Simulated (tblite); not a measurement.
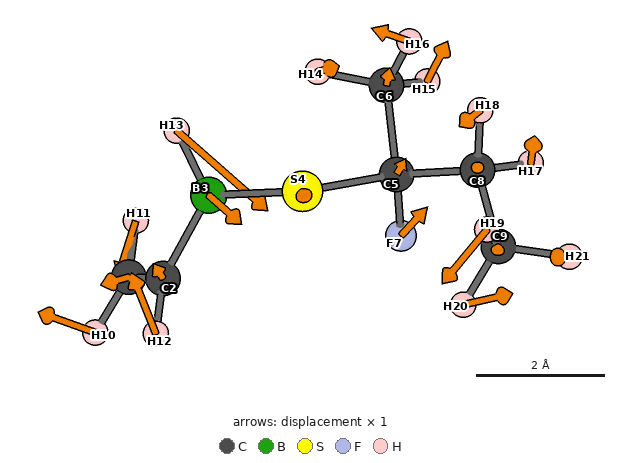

This is a relaxation of C₆H₁₂BFS. The starting structure is drawn; orange arrows show the displacements, at their true length. The two geometries are superimposed by the best rigid fit.

Style: ball-and-stick. Shown at a tilt.

Method: GFN2-xTB geometry optimisation, gas phase in tblite 0.8.0. 

**Atoms of which element are displaced furthest, and by how much?**

Hydrogen: up to 2.30 Å, against 0.90 Å for boron.

**Describe the change and its energy.**

The atom that moves furthest after the best rigid fit is an H atom (2.30 Å). By element the largest moves are H 2.30 Å, B 0.90 Å, F 0.65 Å, C 0.62 Å, S 0.36 Å. Some distances before and after: B–S 1.876 → 1.768 Å, C–S 1.802 → 1.863 Å, C–C 1.479 → 1.524 Å, C–H 1.127 → 1.087 Å. Among the angles between lasting bonds that change: C–C–C 104.8° → 113.0°, C–C–B 115.8° → 123.6°, C–B–S 124.6° → 117.7°. Groups turn about B–S by about 80°, C–C by about 35°, B–C by about 35°. Over 131 geometry steps the energy falls by 136.8 kJ/mol.

Run time: the GFN2-xTB geometry optimisation behind this (21 atoms in its input) needed 3.5 s of wall time on one thread of Intel Xeon at 2.5 GHz, with a peak memory of 0.18 GiB. The host was shared with other jobs, which can slow a run.
